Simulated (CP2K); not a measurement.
# Borylbenzene: C 1s absorption

Borylbenzene (C₆H₇B) as a free molecule: its C 1s excitations, computed by linear-response time-dependent DFT in CP2K (PBE with 45 % exact exchange, aug-cc-pVDZ basis) at a relaxed geometry; the core level is corrected by the GW2X method. Each line is drawn as a Gaussian of 0.5 eV full width. Dashed lines mark the ionisation thresholds.

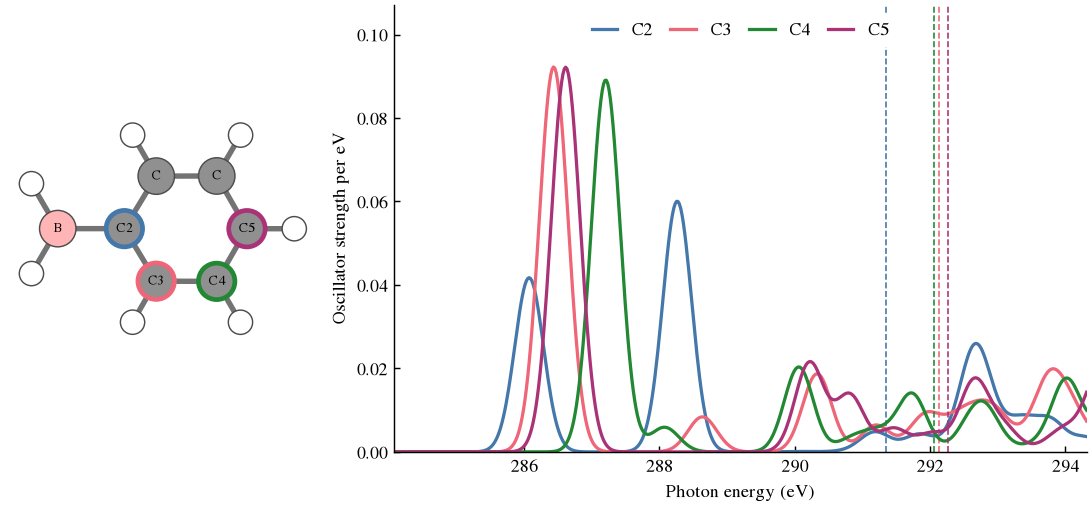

The first maxima lie at 286.1 eV for C2 (bonded to B and two C), 286.4 eV for C3 (bonded to two C and H), 286.6 eV for C5 (bonded to two C and H) and 287.2 eV for C4 (bonded to two C and H). The level of C5 is the deepest: its ionisation energy, 292.3 eV, exceeds that of C2 by 0.9 eV. C3 and C4 stand for several atoms each with the same bonds; the curves are for one atom. Against measured spectra such C 1s lines come out up to 2.5 eV too high, by how much varies from molecule to molecule. Vibrations aren't included. Above the threshold the continuum is cut into single lines by the finite basis, so their positions mean little.

Run time: 67 s on 2 threads of Arm Neoverse V1, shared host (CP2K, core-level spectrum, PBEh(45%), all-electron, C6H7B, 14 atoms, basis aug-cc-pVDZ).
